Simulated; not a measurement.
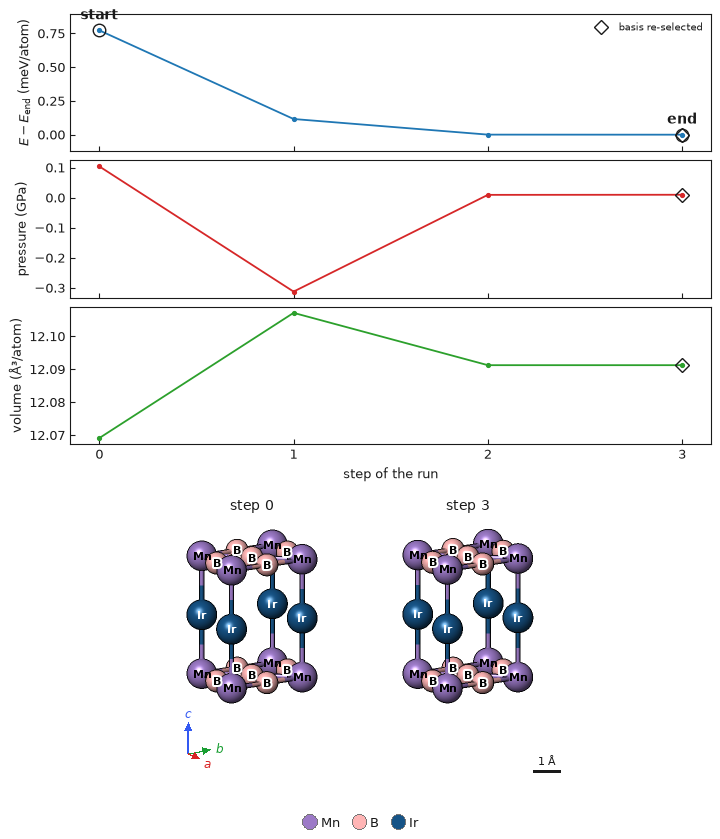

First and last geometry of a relaxation of a crystal of MnB$_{3}$Ir (a generated structure, set up in P6/mmm), with the history of the run. The picture is a ball-and-stick view of the cell of the calculation, seen slightly off an axis.

Method: DFT PBE, scalar-relativistic, plane waves, PAW; settings changed.

Input
```yaml
crystal:
  lattice:
    - [3.9214941583, 0.0, 0.0]
    - [-1.9607470792, 3.3961135619, 0.0]
    - [0.0, 0.0, 4.531187336]
  atoms:
    - { symbol: Mn, position: [0.0, 0.0, 0.0] }
    - { symbol: B, position: [0.5, 0.0, 0.0] }
    - { symbol: B, position: [0.0, 0.5, 0.0] }
    - { symbol: B, position: [0.5, 0.5, 0.0] }
    - { symbol: Ir, position: [0.0, 0.0, 0.5] }
basis:
  ecutwfc: "700 eV"
  precision: f64
kpoints:
  mp_grid: { grid: [12, 12, 8] }
hamiltonian:
  xc: pbe
scf:
  occupations: { method: gaussian, width: 0.1 }
  eigensolver: { kind: davidson }
output:
  forces: true
  eigenvalues: true
  stress: true
relax:
  adjacent_minimum: "off"
  f_tol: 0.001
  max_steps: 80
  cell: { stress_tol: 0.05 }
  max_displacement: 0.5
```

Run as
```bash
dft run input.yaml --threads 1 --pin off --max-ram 2560MiB --backend cpu --events-out ev --progress --plain --runs-dir out
```

> Read the history and describe the run.

It converged. Over 2 accepted moves (3 points after the start) the energy falls by 0.8 meV per atom. All forces vanish by symmetry, so only the cell relaxes. The pressure goes from 0.10 to 0.01 GPa. The SCF was repeated once at an unchanged geometry on a basis and grid sized afresh for the cell, which shifted the energy by less than 0.05 meV per atom at most. No atom moves by more than 0.005 Å relative to the cell. Cell: a = b 3.921 → 3.912 Å (−0.2 %), c 4.531 → 4.562 Å (+0.7 %). Volume +0.2 %. Near-neighbour distances that change, for instance: Mn1–Ir5 2.266 → 2.281 Å, Mn1–B2 1.961 → 1.956 Å. The space group stays P6/mmm (No. 191). The run took 39 s on 1 thread of Intel(R) Xeon(R) 6975P-C (Granite Rapids) (shared host), peak memory 0.6 GiB.

Limits of the set-up: an element that often carries a moment was run without spin polarisation.
